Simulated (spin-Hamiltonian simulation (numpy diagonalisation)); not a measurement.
# Simulated EPR of an arsenic-centred radical

This powder spectrum is simulated, not measured: a spin Hamiltonian for an arsenic-centred radical with chosen parameters was diagonalised for many field directions at 9.5 GHz.

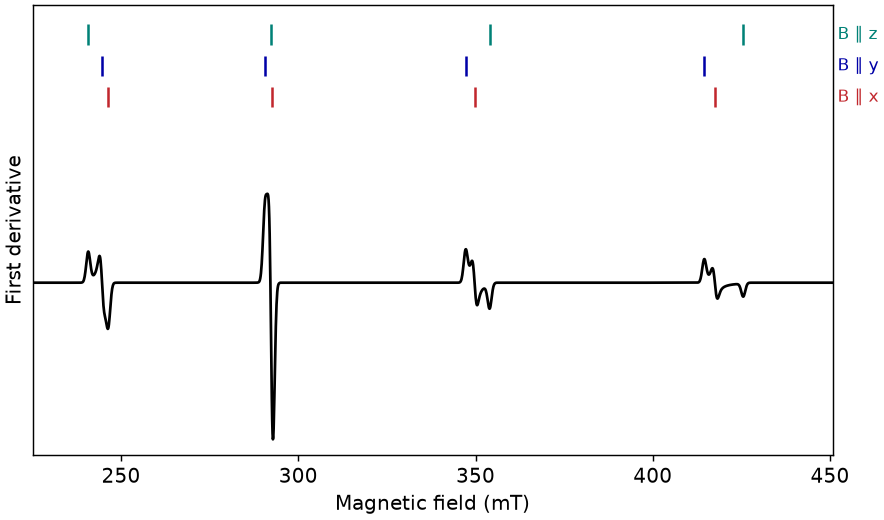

| parameter | value |
| --- | --- |
| electron spin S | 1/2 |
| g along x, y, z | 1.9981, 2.0128, 1.9947 |
| A(⁷⁵As) along x, y, z (MHz) | 1583, 1583, 1708 |
| isotopes | natural |
| microwave frequency (GHz) | 9.5 |
| line width, peak to peak (mT) | 1.1 |

The marks above the curve show where single crystallites absorb with the field along the named axis, the nucleus included. The ⁷⁵As nucleus (spin 3/2) splits the signal into four. The widest comb belongs to crystallites whose z axis lies along the field: 240.7 to 425.5 mT in steps of 61.61 mT on average. With g = 1.995, g μ_B ΔB/h is 1720 MHz, near the |A| of 1708 MHz that was put in; the two agree exactly only for couplings that are small beside the microwave quantum.
